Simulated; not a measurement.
CH9NSi2 (SMILES [SiH3]CN[SiH3])

The calculation's input:

```
crystal:
  periodic: [false, false, false]
  atoms:
    - {symbol: Si, position_ang: [-0.405821, 2.111356, -0.299238]}
    - {symbol: C, position_ang: [-0.540295, 0.371911, 0.416653]}
    - {symbol: N, position_ang: [0.600418, -0.439522, 0.024420]}
    - {symbol: Si, position_ang: [0.533401, -2.154445, -0.064481]}
    - {symbol: H, position_ang: [-0.493398, 2.070783, -1.781585]}
    - {symbol: H, position_ang: [-1.480363, 2.989435, 0.239086]}
    - {symbol: H, position_ang: [0.917104, 2.680872, 0.082627]}
    - {symbol: H, position_ang: [-0.687494, 0.421244, 1.506232]}
    - {symbol: H, position_ang: [-1.454039, -0.079520, 0.012008]}
    - {symbol: H, position_ang: [1.492505, -0.008157, 0.208474]}
    - {symbol: H, position_ang: [1.842524, -2.624203, -0.586339]}
    - {symbol: H, position_ang: [-0.572733, -2.538278, -0.982294]}
    - {symbol: H, position_ang: [0.268790, -2.836277, 1.239238]}
basis:
  gaussian: {orbitals: def2-TZVPP}
hamiltonian: {xc: pbe0, dispersion: d4}
output: {orbitals: {seedname: orbitals}}
```

Command:

```sh
dft run in.yaml --threads 4 --pin off --events-out ev --progress --plain --max-ram 10444MiB
```

Geometry: PBE0-D4/def2-TZVP.

Method: RKS PBE0-D4/def2-TZVPP.

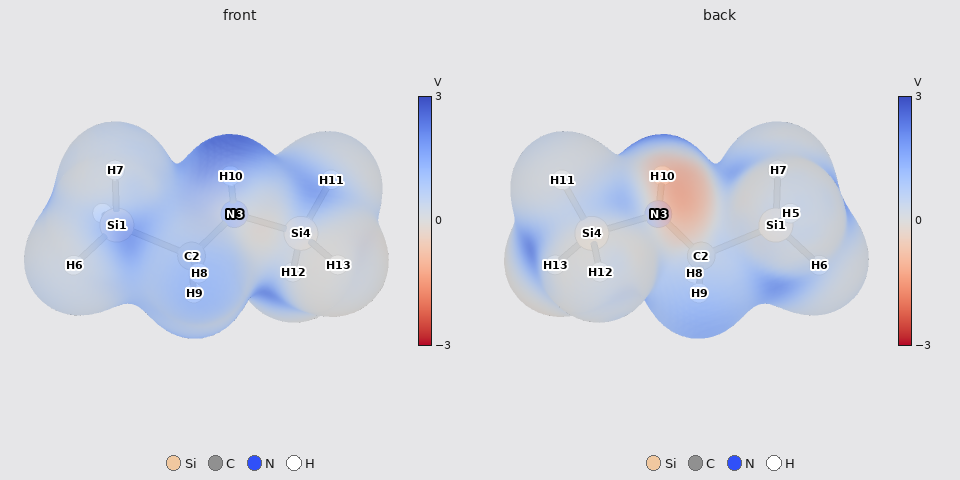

Figure 1. The electrostatic potential painted on the density surface at 0.004 e/bohr³, seen from the front and from behind; red is negative and blue positive.

Where is the surface potential most negative and most positive?

The most negative region (about −1.1 V) lies over N3, the most positive (about +2.4 V) over H10. N3 is a likely acceptor of a hydrogen bond.

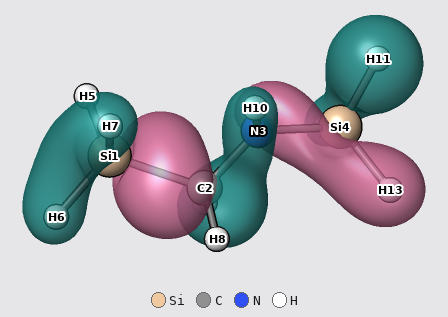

Figure 2. The HOMO−1 at ±0.1 Å⁻³ᐟ² (teal and pink are the two phases), seen at a tilt.

Where does this orbital lie, and at what energy?

It lies mainly on C2 (about 25 %), Si1 (about 15 %), Si4 (about 15 %), N3 (about 10 %) and H11 (about 10 %). Its energy is −9.00 eV.

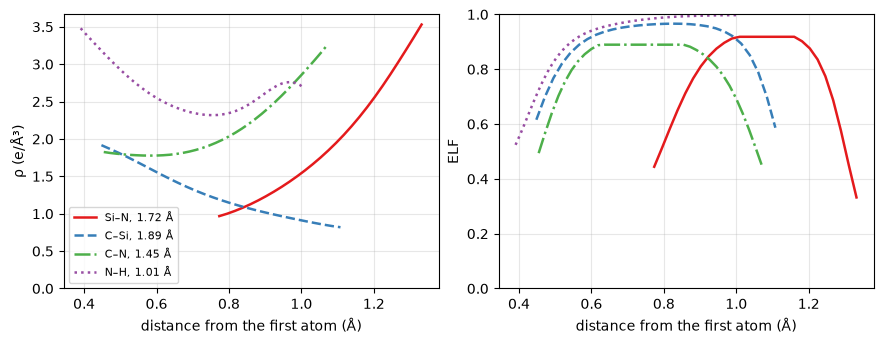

Figure 3. Total electron density and ELF along straight lines between neighbouring atoms. The curves leave out the atomic cores.

Compare the contacts.

Si–N (1.72 Å): ρ is about 1.1 e/Å³ halfway; the ELF peaks at about 0.90 between the atoms: a shared but strongly polarised pair.
C–Si (1.89 Å): the density is about 0.97 e/Å³ at the midpoint; the ELF peaks at about 0.95 between the atoms: localised, covalent bonding.
C–N (1.45 Å): ρ is about 1.9 e/Å³ halfway; the ELF peaks at about 0.90 between the atoms; a shared electron pair.
N–H (1.01 Å): ρ is about 2.9 e/Å³ halfway; the ELF climbs to about 1 towards the hydrogen, as it does in any bond to H: a covalent bond by its length.

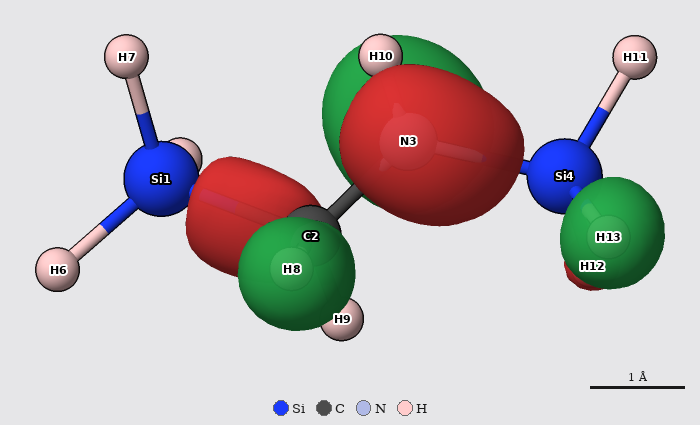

Figure 4. The HOMO at ±0.15 Å⁻³ᐟ² (green and red are the two phases), seen at a tilt.

What is the character of this orbital?

It lies mainly on N3 (about 50 %), C2 (about 10 %), Si4 (about 10 %), H8 (about 5 %) and H13 (about 5 %). Its energy is −6.83 eV.

Run time: the PBE0-D4/def2-TZVPP single point behind this (13 atoms in its input) took 2.4 s (wall time) on 4 threads of Intel Xeon Platinum 8488C. The host was shared with other jobs. The program was a development build.
